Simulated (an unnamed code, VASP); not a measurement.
## NaAu14 (Au(110)-(3x1)-Na surface alloy): VASP beside the unnamed code

Wanted: the spread between two codes on one cell, functional and k mesh. The structure shown is the end of the unnamed-code relaxation below.

Calculated with the unnamed code; plane waves, with VASP 6.6.1 beside it; single point at r2SCAN.

## 1. The structure

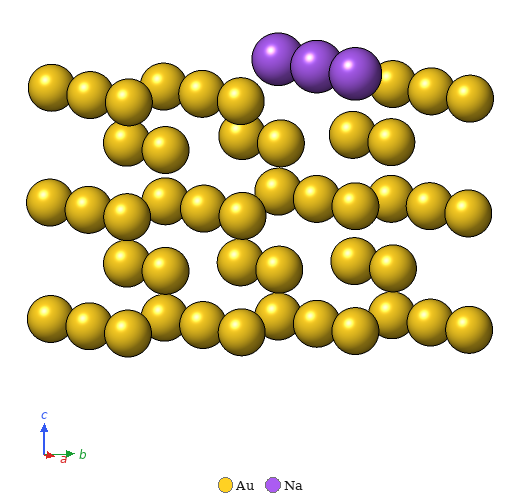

Start, viewed from the side, with the c axis up; gold yellow, sodium purple. 2×1×1 cells are drawn. Some periodic images of atoms are drawn too.

The cell holds 15 atoms: 14 Au and 1 Na. Cell: a = 4.080 Å, b = 8.655 Å, c = 23.550 Å, α = 90.0°, β = 90.0°, γ = 90.0°. Vacuum lies along c.

As a file:

```cif
data_structure
_symmetry_space_group_name_H-M 'P 1'
_symmetry_Int_Tables_number 1
_cell_length_a 4.0800
_cell_length_b 8.6550
_cell_length_c 23.5500
_cell_angle_alpha 90.000
_cell_angle_beta 90.000
_cell_angle_gamma 90.000
_cell_volume 831.61
loop_
_atom_site_label
_atom_site_type_symbol
_atom_site_fract_x
_atom_site_fract_y
_atom_site_fract_z
_atom_site_occupancy
Au1 Au 0.00000 0.00000 0.36093 1
Au2 Au 0.00000 0.33333 0.36093 1
Au3 Au 0.00000 0.66667 0.36093 1
Au4 Au 0.50000 0.16667 0.42219 1
Au5 Au 0.50000 0.50000 0.42219 1
Au6 Au 0.50000 0.83333 0.42219 1
Au7 Au 0.00000 0.99756 0.48303 1
Au8 Au 0.00000 0.33578 0.48303 1
Au9 Au 0.00000 0.66667 0.49187 1
Au10 Au 0.50000 0.16667 0.54890 1
Au11 Au 0.50000 0.50478 0.55460 1
Au12 Au 0.50000 0.82856 0.55460 1
Au13 Au 0.00000 0.00269 0.60337 1
Au14 Au 0.00000 0.33064 0.60337 1
Na15 Na 0.00000 0.66667 0.63067 1
```

## 2. The unnamed code: relaxation, r2SCAN

The unnamed code runs on its default PAW (the set named soft_2) files.

This run makes the geometry at which the two programs are then compared.

The input, input.yaml:

```yaml
crystal:
  lattice:
    - [4.08, 0.0, 0.0]
    - [0.0, 8.6549870017, 0.0]
    - [0.0, 0.0, 23.5499913345]
  atoms:
    - { symbol: Au, position: [0.0, 0.0, 0.3609343154] }
    - { symbol: Au, position: [0.0, 0.33333333, 0.3609343154] }
    - { symbol: Au, position: [0.0, 0.66666667, 0.3609343154] }
    - { symbol: Au, position: [0.5, 0.16666667, 0.4221868999] }
    - { symbol: Au, position: [0.5, 0.5, 0.4221868999] }
    - { symbol: Au, position: [0.5, 0.83333333, 0.4221868999] }
    - { symbol: Au, position: [0.0, 0.0, 0.4834394844] }
    - { symbol: Au, position: [0.0, 0.33333333, 0.4834394844] }
    - { symbol: Au, position: [0.0, 0.66666667, 0.4834394844] }
    - { symbol: Au, position: [0.5, 0.16666667, 0.5446920688] }
    - { symbol: Au, position: [0.5, 0.5, 0.5446920688] }
    - { symbol: Au, position: [0.5, 0.83333333, 0.5446920688] }
    - { symbol: Au, position: [0.0, 0.0, 0.6059446533] }
    - { symbol: Au, position: [0.0, 0.33333333, 0.6059446533] }
    - { symbol: Na, position: [0.0, 0.66666667, 0.6390656846] }
kpoints:
  mp_grid: { grid: [7, 4, 1] }
hamiltonian:
  xc: r2scan
scf:
  occupations: { method: fermi_dirac, width: 0.1 }
  convergence: { dr2_threshold: 1.0e-08 }
efield:
  axis: 3
  dipole_correction: true
  ramp_position: 0.97
  ramp_width: 0.06
relax:
  f_tol: 0.015
  max_steps: 90
  constraints: [{ sites: [0, 1, 2, 3, 4, 5] }]
output:
  write_potential: true
  write_density: true
  volumetric_format: npy
```

Run with:

```
> dft run input.yaml --threads 4 --pin off --max-ram 12288MiB --backend cpu --events-out ev --progress --plain --runs-dir out
```

Numbers of over 12 decimals in the logs are rounded to 6 here.

Output:

```text
Engine: dft, x86_64-unknown-linux-gnu
Pseudopotentials: kind: paw
Pseudopotential: Au, paw, valence charge 19, recommended cutoff 500 eV (meta_gga), Au.paw
Pseudopotential: Na, paw, valence charge 9, recommended cutoff 500 eV (meta_gga), Na.paw
Functional definition: r2SCAN
  parameter k0 = 0.174
  parameter k1 = 0.065
  parameter a1 = 4.9479
  exchange = r2scan_x(k0 = k0, k1 = k1, a1 = a1)
  correlation = r2scan_c
Crystal: 15 atoms, lattice volume = 831.605 Å³
Basis set: ecut = 500 eV, 21201 PW (Γ), exchange–correlation on 120×256×720 points (64 copies of the dense FFT grid, shifted against one another)
Bands: 165, of which v1, the nominal top of the filled ones, is band 138 counted from 1 (137 counted from 0)
Symmetry: 4 space group operations
Space group: Pmm2 (ITA 25), of the structure as read, at distance tolerance 9.4e-5 Å
k-points: 12 of 28
Non-local potential: Au, projectors of the file, l = 0: 3, l = 1: 2, l = 2: 2, l = 3: 1
Non-local potential: Na, projectors of the file, l = 0: 3, l = 1: 2, l = 2: 1
PAW form: soft (Blöchl's): semilocal exchange-correlation on the pseudo side does not see the compensation charge
PAW frozen core: Au, regenerated for the run's functional (the file was generated under x = pbe(κ = 0.804, μ = 0.219515), c = pbe(β = 0.066725))
PAW frozen core: Na, regenerated for the run's functional (the file was generated under x = pbe(κ = 0.804, μ = 0.219515), c = pbe(β = 0.066725))
PAW one-centre angular grid: Au, 590 points (default); XC on 160 Gauss nodes
PAW one-centre angular grid: Na, 302 points (default); XC on 339 of its mesh's 2595 points in the sphere
Initial density: superposition of atomic densities (neutral atoms: chi_scale 0, normalization atom), corrected by the library's trained network
Initial wavefunctions: pseudopotential atomic-orbital guess
Functional: x = r2scan, c = r2scan; τ floored in thin density (d = 2e-4 eV/Å³)
SCF iter   1: F=—  HF=-185774.154352 eV  |F-HF|=—  |Δ(HF+E_count)|=         —  Δρ=8.04e-3  dr2=9.85e-1  dr2_τ=5.17e-2  ethr=1.77e-3  p=0.239 e·Å  D=5.19e-2 V/Å  ΔV_dip=-1.22 eV  dr2_dipole=1.96e-1  V_vac-E_F(+/−)=3.59/4.81 eV  ⟨swp⟩=7.0  Hψ=7952  notcnv=0  defer=117
efield: sawtooth ramp at fractional position 0.9700 (set: `efield.ramp_position`, or a place that a band, a saddle search or an elastic batch's reference lends), width 0.0600; the density the first Hamiltonian is built on has a dipole p = 0.239 e·Å; the dipole correction subtracts the counter field D = 5.19e-2 V/Å, which shifts the + side's vacuum level by -1.22 eV against the − side's; the planar-averaged density in the ramp window peaks in size at 1.5e-5 e/Å³
preconditioner: auto → LDOS  [metal: Δε(μ)=0.046 eV  Ē_g=9.400 eV  σ=0.100 eV  W_gap=0.11  n_scr=184 (ndim 8)  ℏωp=16.3 eV  f_vac=0.626  D(μ)=4.25/eV (n_scr^D=16)  β→1.0]
SCF iter   2: F=—  HF=-185774.307483 eV  |F-HF|=—  |Δ(HF+E_count)|=   1.53e-1  Δρ=9.26e-3  dr2=7.34e-1  dr2_τ=8.57e-2  ethr=3.58e-4  p=0.329 e·Å  D=7.16e-2 V/Å  ΔV_dip=-1.69 eV  dr2_dipole=1.66e-2  V_vac-E_F(+/−)=3.25/4.93 eV  ⟨swp⟩=2.8  Hψ=3918  notcnv=0  defer=169
SCF iter   3: F=—  HF=-185774.091659 eV  |F-HF|=—  |Δ(HF+E_count)|=   2.16e-1  Δρ=9.06e-4  dr2=5.36e-3  dr2_τ=1.16e-3  ethr=2.67e-4  p=0.313 e·Å  D=6.81e-2 V/Å  ΔV_dip=-1.60 eV  dr2_dipole=4.20e-4  V_vac-E_F(+/−)=3.35/4.95 eV  ⟨swp⟩=2.0  Hψ=2890  notcnv=0  defer=169
SCF iter   4: F=—  HF=-185774.092304 eV  |F-HF|=—  |Δ(HF+E_count)|=   6.44e-4  Δρ=2.66e-4  dr2=9.75e-4  dr2_τ=5.42e-5  ethr=1.95e-6  p=0.320 e·Å  D=6.97e-2 V/Å  ΔV_dip=-1.64 eV  dr2_dipole=8.97e-7  V_vac-E_F(+/−)=3.34/4.98 eV  ⟨swp⟩=2.8  Hψ=4064  notcnv=0  defer=169
SCF iter   5: F=—  HF=-185774.092168 eV  |F-HF|=—  |Δ(HF+E_count)|=   1.36e-4  Δρ=1.03e-4  dr2=8.64e-5  dr2_τ=7.88e-6  ethr=3.55e-7  p=0.319 e·Å  D=6.95e-2 V/Å  ΔV_dip=-1.64 eV  dr2_dipole=1.65e-7  V_vac-E_F(+/−)=3.33/4.97 eV  ⟨swp⟩=2.0  Hψ=2786  notcnv=0  defer=169
SCF iter   6: F=—  HF=-185774.092178 eV  |F-HF|=—  |Δ(HF+E_count)|=   9.61e-6  Δρ=2.66e-5  dr2=7.59e-6  dr2_τ=9.64e-7  ethr=3.14e-8  p=0.320 e·Å  D=6.96e-2 V/Å  ΔV_dip=-1.64 eV  dr2_dipole=1.59e-7  V_vac-E_F(+/−)=3.33/4.97 eV  ⟨swp⟩=2.0  Hψ=2978  notcnv=0  defer=169
SCF iter   7: F=—  HF=-185774.092368 eV  |F-HF|=—  |Δ(HF+E_count)|=   1.90e-4  Δρ=8.38e-6  dr2=8.13e-7  dr2_τ=5.98e-8  ethr=2.76e-9  p=0.320 e·Å  D=6.95e-2 V/Å  ΔV_dip=-1.64 eV  dr2_dipole=1.05e-8  V_vac-E_F(+/−)=3.33/4.97 eV  ⟨swp⟩=3.2  Hψ=3726  notcnv=0  defer=169
SCF iter   8: F=—  HF=-185774.092368 eV  |F-HF|=—  |Δ(HF+E_count)|=   1.37e-7  Δρ=2.84e-6  dr2=8.50e-8  dr2_τ=7.02e-9  ethr=2.96e-10  p=0.320 e·Å  D=6.95e-2 V/Å  ΔV_dip=-1.64 eV  dr2_dipole=2.00e-10  V_vac-E_F(+/−)=3.33/4.97 eV  ⟨swp⟩=2.0  Hψ=2762  notcnv=0  defer=169
[...]
Σ components = -185774.432149   (vs F -185774.432149, Δ=0.00e0)
--- Forces (eV/Å), atoms counted from 1 ---
  atom   1  Au     0.00000000    -0.03695756     0.21816444
  atom   2  Au     0.00000000     0.03695756     0.21816444
  atom   3  Au     0.00000000     0.00000000     0.51406164
  atom   4  Au     0.00000000     0.00000000    -0.40188204
  atom   5  Au     0.00000000     0.23460636    -0.26948283
  atom   6  Au     0.00000000    -0.23460636    -0.26948283
  atom   7  Au     0.00000000     0.00529872    -0.00183880
  atom   8  Au     0.00000000    -0.00529872    -0.00183880
  atom   9  Au     0.00000000     0.00000000    -0.00844387
  atom  10  Au     0.00000000     0.00000000    -0.00114870
  atom  11  Au     0.00000000    -0.00570917     0.00421664
  atom  12  Au     0.00000000     0.00570917     0.00421664
  atom  13  Au     0.00000000     0.00072107    -0.00195036
  atom  14  Au     0.00000000    -0.00072107    -0.00195036
  atom  15  Na     0.00000000     0.00000000    -0.00083384
  max |Σ_I F_I| component: 2.86e-5 eV/Å
--- Band table (eV; the first three rows and the last of 12) ---
  k-point 0: bands = [... 134 lower, 1.1865, 1.3079, 1.4852, 2.8733, 3.0153, 3.5650, 5.5637, 5.8034, ... 23 higher]
  k-point 1: bands = [... 134 lower, 1.4591, 1.6804, 1.9597, 2.3007, 3.6583, 4.0446, 4.6854, 4.9644, ... 23 higher]
  k-point 2: bands = [... 134 lower, 1.7333, 1.7614, 2.9462, 3.0778, 3.6271, 4.0111, 4.0895, 4.3430, ... 23 higher]
  k-point 11: bands = [... 134 lower, 1.7533, 1.8777, 2.8563, 3.1950, 3.5797, 3.6719, 3.7050, 3.9984, ... 23 higher]
--- Relaxed structure (5 steps of the walk, 5 accepted, 0 SCFs on fresh bases) ---
  F+E_penalty+E_count = -185774.43214897 eV   max|allowed force component| = 8.431e-3 eV/Å
  atoms:
    - { symbol: Au, position: [0.0, 1.6666666713405221e-9, 0.3609343154] }
    - { symbol: Au, position: [0.0, 0.333333, 0.3609343154] }
    - { symbol: Au, position: [0.0, 0.666667, 0.3609343154] }
    - { symbol: Au, position: [0.5, 0.166667, 0.4221868999] }
    - { symbol: Au, position: [0.5, 0.500000, 0.4221868999] }
    - { symbol: Au, position: [0.5, 0.833333, 0.4221868999] }
    - { symbol: Au, position: [0, -0.00244182, 0.483026] }
    - { symbol: Au, position: [0, 0.335775, 0.483026] }
    - { symbol: Au, position: [0.0, 0.666667, 0.491874] }
    - { symbol: Au, position: [0.5, 0.166667, 0.548900] }
    - { symbol: Au, position: [0.5, 0.504778, 0.554600] }
    - { symbol: Au, position: [0.5, 0.828555, 0.554600] }
    - { symbol: Au, position: [0, 0.00269231, 0.603367] }
    - { symbol: Au, position: [0, 0.330641, 0.603367] }
    - { symbol: Na, position: [0.0, 0.666667, 0.630672] }
```

Wall time 4.2 min (4 threads of AMD EPYC 9R14 (Zen 4), shared host); peak memory 5.3 GiB.

(Part 1 of 2 ends here.)

[Lines on the potential files, build, host, timing and source positions are cut from VASP's logs without a mark.]

[Logs are printed without paths, hosts, clocks, repeated set-up lines and the standing remarks that a program may print on its own settings, such as how far it seeks lower states.]

[Hosts, paths, dates, database ids (printed as entryN), source tags and the programs' standing remarks are cut or masked in the printed files.]
